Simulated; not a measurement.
## Run report: C3H10OSi, geometry relaxation

C3H10OSi, computed with B3LYP/def2-SVP, RKS.

The geometry comes from this level: PBE0-D4/def2-TZVP. Figures and captions count atoms from 1; the log counts them from 0 in places.

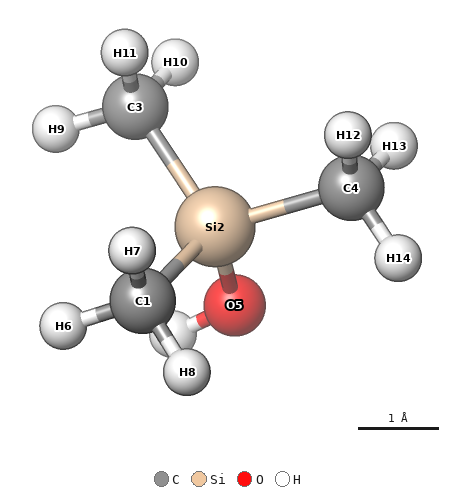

The structure as given in the input (ball-and-stick view, seen at a tilt; atoms are numbered from 1 in the order of the input). Bond lengths as drawn: C–H 1.09 Å, C–Si 1.86 to 1.87 Å, H–O 0.96 Å and O–Si 1.66 Å.

### Results in brief

```tsv
quantity	value
outcome	converged
total energy	−484.918886 hartree
basis functions	124
largest force	0.005 eV/Å
SCF solution under orbital rotations	stable
dipole moment	1.34 D
hardware	8 threads of Arm Neoverse V1, 24 GiB of memory available, shared host
wall time	7.5 s (CPU time 50 s)
peak memory	0.31 GiB
```

### Input
```yaml
crystal:
  periodic: [false, false, false]
  atoms:
    - symbol: C
      position_ang: [-1.759880, 0.191150, 0.071540]
    - symbol: Si
      position_ang: [0.089930, 0.200980, -0.204700]
    - symbol: C
      position_ang: [0.959910, 0.370300, 1.442320]
    - symbol: C
      position_ang: [0.639300, -1.339490, -1.093220]
    - symbol: O
      position_ang: [0.516200, 1.448090, -1.213440]
    - symbol: H
      position_ang: [-2.095970, 1.106050, 0.568270]
    - symbol: H
      position_ang: [-2.057470, -0.651720, 0.702020]
    - symbol: H
      position_ang: [-2.296730, 0.107790, -0.876880]
    - symbol: H
      position_ang: [0.664600, 1.288070, 1.959260]
    - symbol: H
      position_ang: [2.044780, 0.393380, 1.311290]
    - symbol: H
      position_ang: [0.718200, -0.468650, 2.101280]
    - symbol: H
      position_ang: [0.405110, -2.234400, -0.510590]
    - symbol: H
      position_ang: [1.717690, -1.322690, -1.268870]
    - symbol: H
      position_ang: [0.142180, -1.426990, -2.062380]
    - symbol: H
      position_ang: [0.312140, 2.338130, -0.925910]
basis:
  gaussian:
    orbitals: def2-SVP
total_charge: 0
hamiltonian:
  xc: {name: B3LYP}
relax: {}
```

Command:
```bash
dft run in.yaml --threads 8 --pin off --max-ram 17400MiB --events-out events.jsonl --progress --plain --runs-dir runs
```

### What the program printed
```
The last accepted step is kept in runs//last_step.txt (removed where the run ends without a failure and the disk answers)
Functional definition: B3LYP
  name "B3LYP"
  parameter a0 = 0.2
  parameter ax = 0.72
  parameter ac = 0.81
  exchange = (1 - a0 - ax)*slater_x + ax*b88_x + a0*exact_x
  correlation = (1 - ac)*vwn_rpa_c + ac*lyp_c
1348 factors; integrals over basis functions are off by at most 3.9e-4 eV
mean field evaluation 1: about -13179.2786 eV, gradient 8.5e1 eV
mean field evaluation 2: about -13171.1052 eV, gradient 1.0e2 eV
mean field evaluation 4: about -13195.2416 eV, gradient 3.8e0 eV
mean field evaluation 8: about -13195.2817 eV, gradient 7.1e-2 eV
mean field -13195.28166923 eV, -484.9176572612 hartree, gradient 3.0e-5 eV, S^2 0.000000; 0 other end points of the search recorded, 0 dependent functions left out
the calculation of the forces begins
reference -13195.28192186 eV, -484.9176665451 hartree; 25, 25 occupied and 99, 99 virtual orbitals, 1348 factors
relax step   1: F+E_penalty+E_count = -13195.28166923 eV  Δ(F+E_penalty+E_count) = +0.000e0 eV  max|allowed force component| = 5.354e-1 eV/Å  Δτ_max = 0.0000 Å  (24 SCF iters, accepted)
these checks for a lower state are left out or cut short: starts, cluster_reference, orbital_swaps, neighbouring_geometries, increment
1348 factors; integrals over basis functions are off by at most 4.0e-4 eV
mean field evaluation 16: about -13195.2967 eV, gradient 1.3e0 eV
mean field -13195.30954043 eV, -484.9186815089 hartree, gradient 5.4e-5 eV, S^2 0.000000; 0 other end points of the search recorded, 0 dependent functions left out
the calculation of the forces begins
reference -13195.30979407 eV, -484.9186908298 hartree; 25, 25 occupied and 99, 99 virtual orbitals, 1348 factors
relax step   2: F+E_penalty+E_count = -13195.30954043 eV  Δ(F+E_penalty+E_count) = -2.787e-2 eV  max|allowed force component| = 2.697e-1 eV/Å  Δτ_max = 0.0188 Å  (24 SCF iters, accepted)
these checks for a lower state are left out or cut short: starts, cluster_reference, orbital_swaps, neighbouring_geometries, increment
1348 factors; integrals over basis functions are off by at most 4.1e-4 eV
mean field -13195.31462150 eV, -484.9188682347 hartree, gradient 5.2e-5 eV, S^2 0.000000; 0 other end points of the search recorded, 0 dependent functions left out
the calculation of the forces begins
reference -13195.31487596 eV, -484.9188775860 hartree; 25, 25 occupied and 99, 99 virtual orbitals, 1348 factors
relax step   3: F+E_penalty+E_count = -13195.31462150 eV  Δ(F+E_penalty+E_count) = -5.081e-3 eV  max|allowed force component| = 5.892e-2 eV/Å  Δτ_max = 0.0120 Å  (24 SCF iters, accepted)
these checks for a lower state are left out or cut short: starts, cluster_reference, orbital_swaps, neighbouring_geometries, increment
1348 factors; integrals over basis functions are off by at most 4.1e-4 eV
mean field -13195.31474386 eV, -484.9188727312 hartree, gradient 5.9e-5 eV, S^2 0.000000; 0 other end points of the search recorded, 0 dependent functions left out
the calculation of the forces begins
reference -13195.31499837 eV, -484.9188820842 hartree; 25, 25 occupied and 99, 99 virtual orbitals, 1348 factors
relax step   4: F+E_penalty+E_count = -13195.31474386 eV  Δ(F+E_penalty+E_count) = -1.224e-4 eV  max|allowed force component| = 2.646e-2 eV/Å  Δτ_max = 0.0013 Å  (19 SCF iters, accepted)
these checks for a lower state are left out or cut short: starts, cluster_reference, orbital_swaps, neighbouring_geometries, increment
1348 factors; integrals over basis functions are off by at most 4.1e-4 eV
mean field evaluation 32: about -13195.3148 eV, gradient 5.5e-4 eV
mean field -13195.31481652 eV, -484.9188754016 hartree, gradient 1.5e-5 eV, S^2 0.000000; 0 other end points of the search recorded, 0 dependent functions left out
the calculation of the forces begins
reference -13195.31507102 eV, -484.9188847542 hartree; 25, 25 occupied and 99, 99 virtual orbitals, 1348 factors
relax step   5: F+E_penalty+E_count = -13195.31481652 eV  Δ(F+E_penalty+E_count) = -7.267e-5 eV  max|allowed force component| = 2.240e-2 eV/Å  Δτ_max = 0.0120 Å  (23 SCF iters, accepted)
these checks for a lower state are left out or cut short: starts, cluster_reference, orbital_swaps, neighbouring_geometries, increment
1348 factors; integrals over basis functions are off by at most 4.1e-4 eV
mean field -13195.31484365 eV, -484.9188763985 hartree, gradient 6.0e-5 eV, S^2 0.000000; 0 other end points of the search recorded, 0 dependent functions left out
the calculation of the forces begins
reference -13195.31509817 eV, -484.9188857519 hartree; 25, 25 occupied and 99, 99 virtual orbitals, 1348 factors
relax step   6: F+E_penalty+E_count = -13195.31484365 eV  Δ(F+E_penalty+E_count) = -2.713e-5 eV  max|allowed force component| = 4.265e-3 eV/Å  Δτ_max = 0.0025 Å  (19 SCF iters, accepted)
```

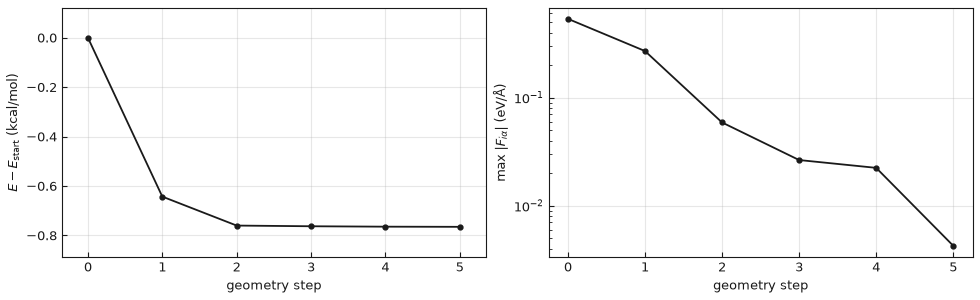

Progress of the relaxation, step by step (the first geometry is step 0 here and step 1 in the log).

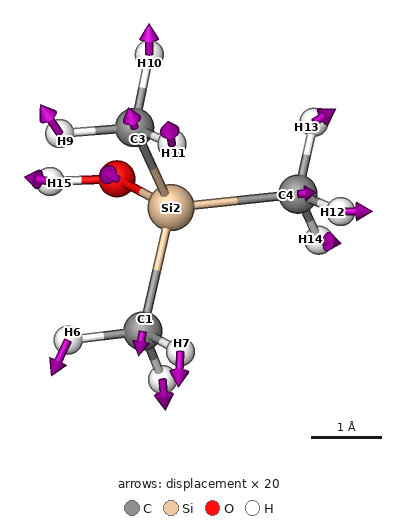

The starting structure with the displacements as pink arrows, magnified 20 times (ball-and-stick view, seen at a tilt). The two geometries are laid on each other by the best rigid fit. The largest moves after the best rigid fit, 0.029 Å, are those of H6 and H9. By element the largest moves are H 0.029 Å, O 0.025 Å, C 0.019 Å, Si 0.001 Å. Distances before and after: Si2–O5 1.660 → 1.685 Å, C1–Si2 1.870 → 1.888 Å, Si2–C4 1.861 → 1.876 Å, C1–H6 1.094 → 1.103 Å. Over 5 geometry steps the energy falls by 0.77 kcal/mol. The largest force component goes from 0.54 to 0.0043 eV/Å. (Atoms are counted from 1 in the order of the input.)

```
1348 factors; integrals over basis functions are off by at most 4.1e-4 eV
mean field -13195.31484365 eV, -484.9188763985 hartree, gradient 6.0e-5 eV, S^2 0.000000; 1 other end points of the search recorded, 0 dependent functions left out
the calculation of the forces begins
reference -13195.31509817 eV, -484.9188857519 hartree; 25, 25 occupied and 99, 99 virtual orbitals, 1348 factors
Total energy: -13195.31509817 eV, -484.9188857519 hartree
Atom 0 at    -1.778377     0.191673     0.069757 Å, force    -0.000307    -0.000423     0.000727 eV/Å
Atom 1 at     0.089365     0.201592    -0.203673 Å, force    -0.000310     0.004220     0.000131 eV/Å
Atom 2 at     0.972209     0.372937     1.456013 Å, force    -0.000389    -0.000424     0.000675 eV/Å
Atom 3 at     0.643353    -1.350554    -1.099886 Å, force     0.000971    -0.004265    -0.001369 eV/Å
Atom 4 at     0.522282     1.467306    -1.228180 Å, force    -0.000624     0.000983     0.001072 eV/Å
Atom 5 at    -2.123569     1.114601     0.566434 Å, force     0.000223    -0.000087    -0.000223 eV/Å
Atom 6 at    -2.083923    -0.656446     0.705854 Å, force     0.000018    -0.000108     0.000103 eV/Å
Atom 7 at    -2.317551     0.105429    -0.888027 Å, force     0.000186     0.000046    -0.000255 eV/Å
Atom 8 at     0.681159     1.299446     1.979951 Å, force     0.000063    -0.000091    -0.000295 eV/Å
Atom 9 at     2.066240     0.394297     1.321338 Å, force     0.000100     0.000053    -0.000298 eV/Å
Atom 10 at     0.731577    -0.470890     2.124844 Å, force    -0.000079    -0.000107     0.000045 eV/Å
Atom 11 at     0.409182    -2.256496    -0.516552 Å, force    -0.000195     0.000305     0.000323 eV/Å
Atom 12 at     1.730778    -1.334112    -1.278820 Å, force    -0.000409     0.000631    -0.000127 eV/Å
Atom 13 at     0.143924    -1.438805    -2.078437 Å, force     0.000279     0.000685     0.000210 eV/Å
Atom 14 at     0.313341     2.360023    -0.930626 Å, force     0.000475    -0.001421    -0.000720 eV/Å
Dipole moment:    -0.123368     0.091466     0.232730 e Å
```

### Trajectory as extended XYZ (Å, eV, eV/Å), 6 frames, from step=1 to step=6
```
15
Properties=species:S:1:pos:R:3:forces:R:3 step=1 energy=-13195.28167
C    -1.7599    0.1911    0.0715    0.0471  -0.0131  -0.0083
Si    0.0899    0.2010   -0.2047   -0.0974  -0.3504   0.2394
C     0.9599    0.3703    1.4423   -0.0200  -0.0175  -0.0420
C     0.6393   -1.3395   -1.0932   -0.0330   0.0407   0.0602
O     0.5162    1.4481   -1.2134    0.2503   0.2965  -0.5354
H    -2.0960    1.1060    0.5683   -0.1200   0.2631   0.1433
H    -2.0575   -0.6517    0.7020   -0.1094  -0.2390   0.1830
H    -2.2967    0.1078   -0.8769   -0.1756  -0.0223  -0.2701
H     0.6646    1.2881    1.9593   -0.0716   0.2664   0.1676
H     2.0448    0.3934    1.3113    0.3224   0.0104  -0.0193
H     0.7182   -0.4687    2.1013   -0.0572  -0.2357   0.2094
H     0.4051   -2.2344   -0.5106   -0.0586  -0.2777   0.1528
H     1.7177   -1.3227   -1.2689    0.3139  -0.0063  -0.0620
H     0.1422   -1.4270   -2.0624   -0.1348  -0.0359  -0.2881
H     0.3121    2.3381   -0.9259   -0.0563   0.3210   0.0695
15
Properties=species:S:1:pos:R:3:forces:R:3 step=2 energy=-13195.30954
C    -1.7701    0.1910    0.0700   -0.0320   0.0023   0.0070
Si    0.0903    0.2039   -0.2057   -0.0716  -0.2230   0.1712
C     0.9672    0.3713    1.4496    0.0129   0.0053   0.0297
C     0.6412   -1.3457   -1.0962    0.0067  -0.0158  -0.0112
O     0.5189    1.4601   -1.2204    0.1206   0.2325  -0.2697
H    -2.1130    1.1108    0.5684   -0.0357   0.0715   0.0377
H    -2.0724   -0.6563    0.7044   -0.0275  -0.0650   0.0488
H    -2.3110    0.1061   -0.8840   -0.0460  -0.0057  -0.0740
H     0.6740    1.2945    1.9728   -0.0167   0.0728   0.0473
H     2.0591    0.3937    1.3186    0.0871   0.0031  -0.0070
H     0.7256   -0.4718    2.1148   -0.0161  -0.0643   0.0545
H     0.4069   -2.2483   -0.5125   -0.0170  -0.0689   0.0426
H     1.7261   -1.3299   -1.2745    0.0855  -0.0041  -0.0190
H     0.1425   -1.4347   -2.0722   -0.0348  -0.0119  -0.0796
H     0.3147    2.3553   -0.9331   -0.0155   0.0712   0.0216
15
Properties=species:S:1:pos:R:3:forces:R:3 step=3 energy=-13195.31462
C    -1.7780    0.1913    0.0706   -0.0115   0.0022   0.0002
Si    0.0896    0.2030   -0.2043   -0.0206  -0.0314   0.0449
C     0.9714    0.3724    1.4563    0.0064   0.0034   0.0092
C     0.6435   -1.3497   -1.1003    0.0042  -0.0036  -0.0079
O     0.5216    1.4671   -1.2267    0.0270   0.0398  -0.0589
H    -2.1247    1.1133    0.5682    0.0063  -0.0014  -0.0015
H    -2.0826   -0.6574    0.7065    0.0029  -0.0014   0.0000
H    -2.3190    0.1050   -0.8863    0.0040  -0.0005  -0.0011
H     0.6807    1.2982    1.9819   -0.0024  -0.0020  -0.0059
H     2.0657    0.3936    1.3236   -0.0015  -0.0009  -0.0039
H     0.7301   -0.4719    2.1243   -0.0016  -0.0017  -0.0022
H     0.4091   -2.2550   -0.5162   -0.0013  -0.0012   0.0027
H     1.7310   -1.3345   -1.2797   -0.0023   0.0039   0.0032
H     0.1444   -1.4394   -2.0789   -0.0016   0.0040   0.0035
H     0.3172    2.3639   -0.9392   -0.0082  -0.0092   0.0175
15
Properties=species:S:1:pos:R:3:forces:R:3 step=4 energy=-13195.31474
C    -1.7785    0.1910    0.0704   -0.0028   0.0022   0.0002
Si    0.0893    0.2027   -0.2036   -0.0061  -0.0025   0.0124
C     0.9718    0.3722    1.4566    0.0012   0.0025   0.0023
C     0.6433   -1.3497   -1.0998    0.0013  -0.0021  -0.0022
O     0.5220    1.4676   -1.2276    0.0132   0.0018  -0.0265
H    -2.1244    1.1134    0.5676    0.0007  -0.0009  -0.0005
H    -2.0830   -0.6577    0.7065    0.0015   0.0010  -0.0009
H    -2.3184    0.1045   -0.8870    0.0023   0.0002   0.0009
H     0.6809    1.2983    1.9813    0.0001  -0.0010  -0.0008
H     2.0660    0.3933    1.3227   -0.0021  -0.0001  -0.0013
H     0.7305   -0.4722    2.1246   -0.0003   0.0009  -0.0018
H     0.4089   -2.2553   -0.5159    0.0002   0.0013  -0.0007
H     1.7307   -1.3336   -1.2789   -0.0012   0.0008   0.0007
H     0.1438   -1.4384   -2.0784    0.0001   0.0009   0.0014
H     0.3170    2.3637   -0.9386   -0.0081  -0.0049   0.0168
15
Properties=species:S:1:pos:R:3:forces:R:3 step=5 energy=-13195.31482
C    -1.7784    0.1922    0.0697   -0.0010  -0.0015  -0.0022
Si    0.0896    0.2019   -0.2042   -0.0037  -0.0224   0.0102
C     0.9722    0.3735    1.4560    0.0026  -0.0013  -0.0005
C     0.6436   -1.3513   -1.1003   -0.0020   0.0091   0.0028
O     0.5223    1.4672   -1.2282    0.0043   0.0003  -0.0086
H    -2.1240    1.1148    0.5668    0.0031  -0.0011  -0.0015
H    -2.0842   -0.6562    0.7053    0.0016   0.0001   0.0000
H    -2.3178    0.1063   -0.8881    0.0019   0.0005   0.0015
H     0.6811    1.2997    1.9805   -0.0005  -0.0014  -0.0034
H     2.0664    0.3952    1.3214   -0.0024   0.0003  -0.0006
H     0.7322   -0.4706    2.1247   -0.0010  -0.0001  -0.0014
H     0.4091   -2.2568   -0.5163    0.0010   0.0005  -0.0021
H     1.7311   -1.3350   -1.2795   -0.0031   0.0001   0.0027
H     0.1443   -1.4397   -2.0790   -0.0003   0.0003   0.0041
H     0.3124    2.3587   -0.9287   -0.0005   0.0165  -0.0011
15
Properties=species:S:1:pos:R:3:forces:R:3 step=6 energy=-13195.31484
C    -1.7784    0.1917    0.0698   -0.0003  -0.0004   0.0007
Si    0.0894    0.2016   -0.2037   -0.0003   0.0042   0.0001
C     0.9722    0.3729    1.4560   -0.0004  -0.0004   0.0007
C     0.6434   -1.3506   -1.0999    0.0010  -0.0043  -0.0014
O     0.5223    1.4673   -1.2282   -0.0006   0.0010   0.0011
H    -2.1236    1.1146    0.5664    0.0002  -0.0001  -0.0002
H    -2.0839   -0.6564    0.7059    0.0000  -0.0001   0.0001
H    -2.3176    0.1054   -0.8880    0.0002   0.0000  -0.0003
H     0.6812    1.2994    1.9800    0.0001  -0.0001  -0.0003
H     2.0662    0.3943    1.3213    0.0001   0.0001  -0.0003
H     0.7316   -0.4709    2.1248   -0.0001  -0.0001   0.0000
H     0.4092   -2.2565   -0.5166   -0.0002   0.0003   0.0003
H     1.7308   -1.3341   -1.2788   -0.0004   0.0006  -0.0001
H     0.1439   -1.4388   -2.0784    0.0003   0.0007   0.0002
H     0.3133    2.3600   -0.9306    0.0005  -0.0014  -0.0007
```

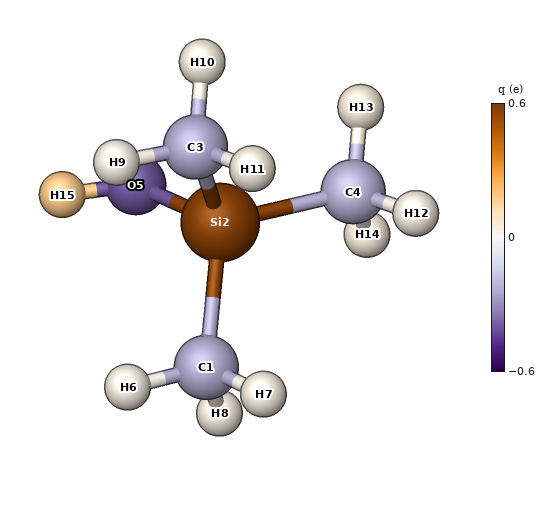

Mulliken charges, as the colour of each atom (ball-and-stick view, seen at a tilt; atoms are numbered from 1 in the order of the input; Mulliken charges depend strongly on the basis). By element: C −0.23 to −0.22, Si +0.57, O −0.40 and H +0.03 to +0.18 e.
